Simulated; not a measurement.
# Layer-resolved density of states of three layers of 1T-PdTe₂

The density of states of three layers of 1T-PdTe₂, projected onto the atoms of each layer (LDA, 12 × 12 k-points in the plane). Symbols along the top name the layers, the dashed line is the Fermi level. The brightest or darkest 1 % of values share one colour.

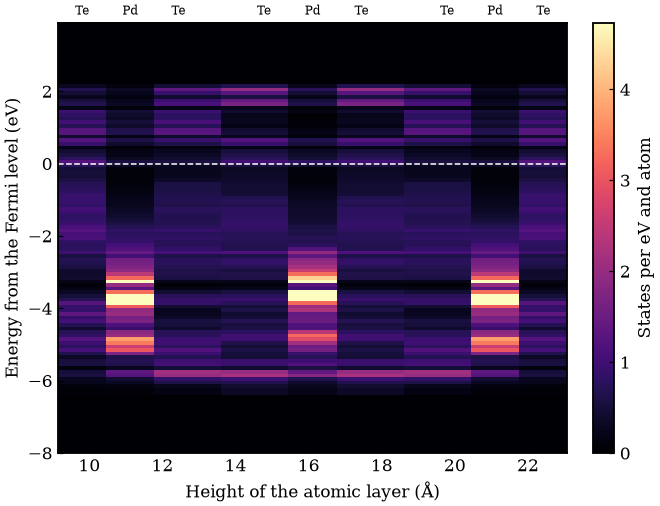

Within 1 eV of the Fermi level the Te layers at 9.8 and 22.4 Å have the most states, 0.76 per eV and atom, and the Pd layers at 11.1, 16.1 and 21.1 Å the fewest, 0.27. Only some of the empty bands were computed, so the map stops below the last of them and may lack states near its top. Spin–orbit coupling is left out. Whether such a sheet can be made isn't tested here.

The run (SCF, bands and DOS, LDA, Te2Pd, 9 atoms, k-mesh 12×12×1, cutoff 420 eV) took 3.9 min on 4 threads of Arm Neoverse N1, shared host.
